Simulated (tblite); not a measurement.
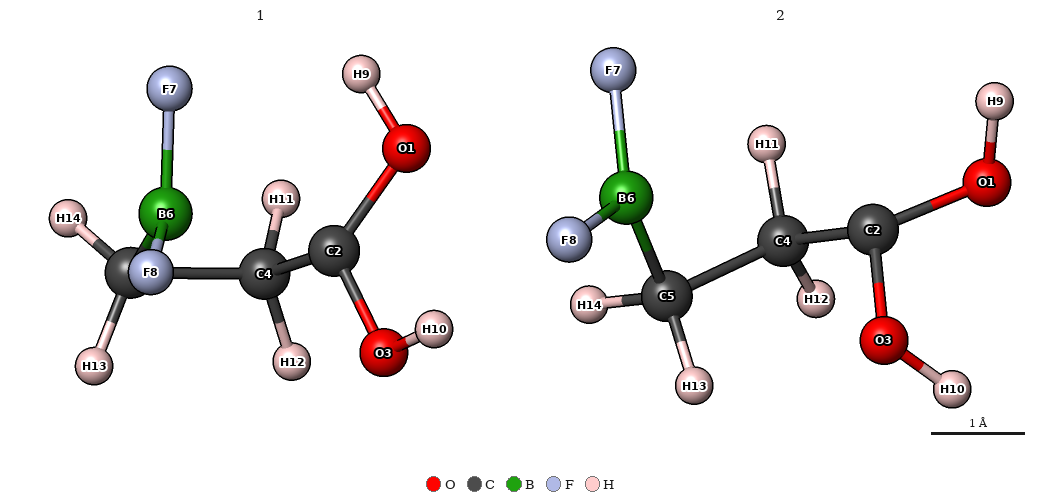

Two geometries of C3H6BF2O2 (multiplicity 2), drawn at one scale. One is the start of a relaxation, the other its converged end. Style: ball-and-stick. Shown face on.

The calculation used tblite 0.8.0, GFN2-xTB geometry optimisation, gas phase. 

### Which one is relaxed?

Structure 1 is the relaxed one. The energy falls by 141.8 kJ/mol in 173 geometry steps. The atom that moves furthest after the best rigid fit is H9 (1.27 Å). By element the largest moves are H 1.27 Å, F 1.15 Å, O 0.91 Å, B 0.67 Å, C 0.42 Å. Some distances before and after: C2–B6 2.754 → 1.989 Å, B6–F8 1.432 → 1.343 Å, B6–F7 1.446 → 1.359 Å, C2–O3 1.405 → 1.348 Å. Among the angles between lasting bonds that change: C4–C5–B6 104.9° → 95.7°, B6–C5–H14 106.8° → 115.7°, O1–C2–C4 113.0° → 121.6°. Among other motions, groups turn about C2–O3 by about 75°, C2–C4 by about 55°, O1–C2 by about 55°.

Cost: the GFN2-xTB geometry optimisation behind this (14 atoms in its input) took 0.73 s on one thread of Arm Neoverse V2, with a peak memory of 0.18 GiB. The host was shared with other jobs, which can slow a run.
